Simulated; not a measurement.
**C3H8N: single-point calculation**

The run: single-point calculation of C3H8N, multiplicity 2, SMILES CC[N]C. Method and program: UKS wB97X/6-311G**.

The geometry comes from this level: PBE0-D4/def2-TZVP.

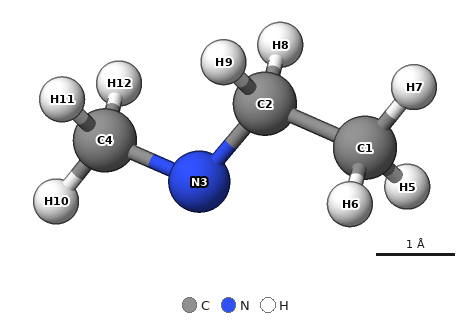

The input geometry (ball-and-stick view, seen at a tilt; atoms are numbered from 1 in the order of the input). Bond lengths as drawn: C–C 1.51 Å, C–H 1.09 to 1.10 Å and C–N 1.43 Å.

### Input
```yaml
crystal:
  periodic: [false, false, false]
  atoms:
    - {symbol: C, position_ang: [-1.555872, 0.530796, 0.801528]}
    - {symbol: C, position_ang: [-0.437546, -0.252640, 0.147433]}
    - {symbol: N, position_ang: [0.682939, 0.574877, -0.174287]}
    - {symbol: C, position_ang: [1.738272, -0.160744, -0.791790]}
    - {symbol: H, position_ang: [-1.906263, 1.324116, 0.138613]}
    - {symbol: H, position_ang: [-1.206673, 0.996340, 1.725096]}
    - {symbol: H, position_ang: [-2.401526, -0.118359, 1.040082]}
    - {symbol: H, position_ang: [-0.799853, -0.751092, -0.768781]}
    - {symbol: H, position_ang: [-0.107696, -1.076202, 0.804873]}
    - {symbol: H, position_ang: [2.583214, 0.491234, -1.017374]}
    - {symbol: H, position_ang: [2.088302, -0.980096, -0.144152]}
    - {symbol: H, position_ang: [1.399901, -0.633527, -1.727341]}
basis:
  gaussian: {orbitals: "6-311G**", final_grid: {core_spheres: 5, valence_spheres: 4, degree: 11}}
magnetization: {spin_polarized: true, initial_magnetization: 1}
hamiltonian: {xc: {name: wB97X}}
```

Machine: 4 threads of Intel Xeon, 15 GiB of memory available, shared host.

Run as:
```bash
dft run in.yaml --threads 4 --pin off --events-out ev --progress --plain --max-ram 10444MiB
```

### Output
```
Error: [file] can't be read: No such file or directory (os error 2)
```

### Outcome

- outcome: refused by the program

### What went wrong

This input holds a deliberate fault: basis. The program refused the input: “[file] can't be read: No such file or directory (os error 2)”

Cost: the run behind this (12 atoms in its input) lasted 0.05 s of wall time on 4 threads of Intel Xeon Platinum 8559C. The machine was shared with other jobs. The program was a development build.
